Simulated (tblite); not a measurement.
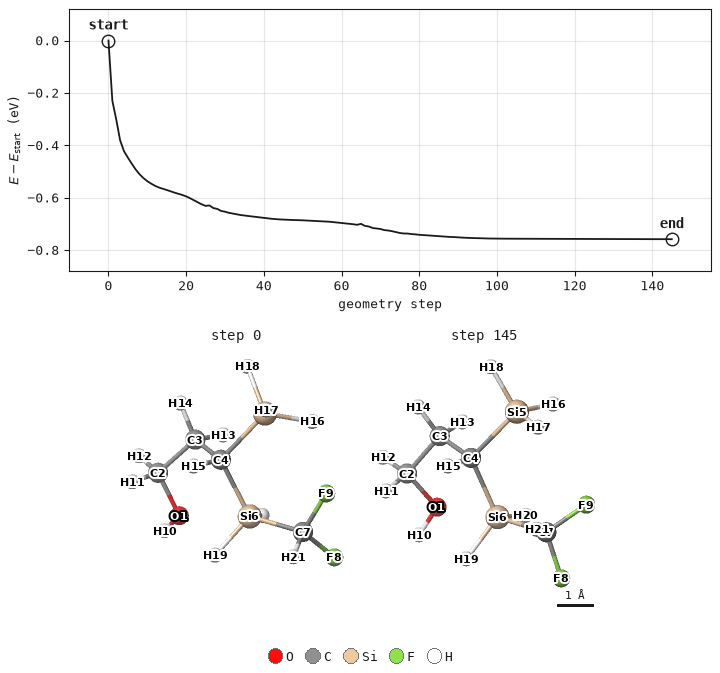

First and last geometry of a relaxation of C4H12F2OSi2, with the history of the run. The picture is a ball-and-stick view, seen at a tilt.

All numbers below come from GFN2-xTB geometry optimisation, gas phase in tblite. 

Read the history and describe the run.

Answer. It converged. The energy falls by 0.758 eV in 145 geometry steps. The atom that moves furthest after the best rigid fit is F8 (1.14 Å). By element the largest moves are F 1.14 Å, H 0.87 Å, O 0.49 Å, C 0.20 Å, Si 0.15 Å. Some distances before and after: Si6–C7 1.870 → 1.945 Å, C4–Si5 1.862 → 1.914 Å, O1–Si6 2.504 → 2.457 Å, C2–H11 1.134 → 1.097 Å. Among the angles between lasting bonds that change: C7–Si6–H20 111.1° → 101.8°, H19–Si6–H20 109.0° → 117.2°, C4–Si6–C7 112.6° → 104.7°. Among other motions, groups turn about Si6–C7 by about 45°, O1–C2 by about 45°, C4–Si5 by about 25°. Cost: 2.4 s on 1 thread of Arm Neoverse N1, on a shared host.
